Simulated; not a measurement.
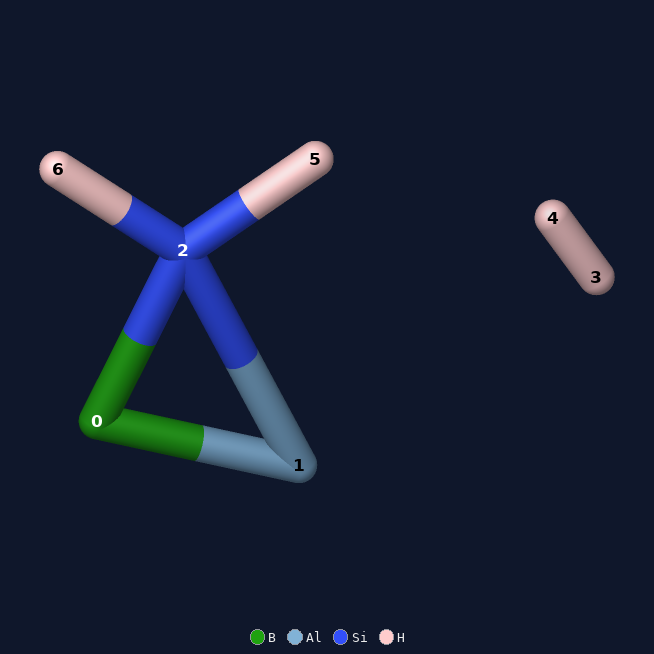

The picture shows the input geometry. Atoms are numbered from 0, in the order of the input.

Input:

```yaml
crystal:
  periodic: [false, false, false]
  atoms:
    - {symbol: B, position_ang: [-1.708560, -0.247143, -0.014606]}
    - {symbol: Al, position_ang: [-0.496470, -1.064570, -1.360365]}
    - {symbol: Si, position_ang: [-0.055556, 0.543505, 0.676237]}
    - {symbol: H, position_ang: [2.807589, -0.769104, -1.633048]}
    - {symbol: H, position_ang: [2.836392, -0.288572, -1.030488]}
    - {symbol: H, position_ang: [1.447539, 0.725198, 0.579574]}
    - {symbol: H, position_ang: [-0.488672, 1.366251, 1.874979]}
basis:
  gaussian: {orbitals: def2-TZVP}
hamiltonian: {xc: pbe0, dispersion: d4}
relax: {f_tol: 0.005, max_steps: 200}
```

Command:

```sh
dft run in.yaml --threads 2 --pin off --events-out ev --progress --plain --max-ram 4352MiB
```

What the program printed (its end):

```
mean field -15203.73705559 eV, -558.7270313298 hartree, gradient 2.0e-5 eV, S^2 0.000000; 1 other end points of the search recorded, 0 dependent functions left out
the calculation of the forces begins
reference -15203.73708712 eV, -558.7270324887 hartree; 18, 18 occupied and 111, 111 virtual orbitals, 892 factors
Total energy: -15203.86512623 eV, -558.7317378390 hartree
Atom 0 at    -1.745394    -0.225326     0.017737 Å, force     0.000256     0.000091     0.000609 eV/Å
Atom 1 at    -0.568687    -1.057921    -1.329816 Å, force    -0.000095    -0.000231    -0.000774 eV/Å
Atom 2 at    -0.100753     0.551646     0.698827 Å, force    -0.003270    -0.002505    -0.002473 eV/Å
Atom 3 at     3.014806    -0.743577    -1.660884 Å, force     0.000234    -0.000027    -0.000112 eV/Å
Atom 4 at     2.841009    -0.322667    -1.068254 Å, force    -0.000214     0.000112     0.000179 eV/Å
Atom 5 at     1.380735     0.680412     0.552295 Å, force    -0.000446     0.001873     0.002972 eV/Å
Atom 6 at    -0.479454     1.382998     1.882379 Å, force     0.003535     0.000688    -0.000401 eV/Å
Dipole moment:     0.332481    -0.179493    -0.306143 e Å
```

The PBE0-D4/def2-TZVP run behind this (7 atoms in its input) took 27 s of wall time on 2 threads of Arm Neoverse V2. The host was shared, and the program was a development build.
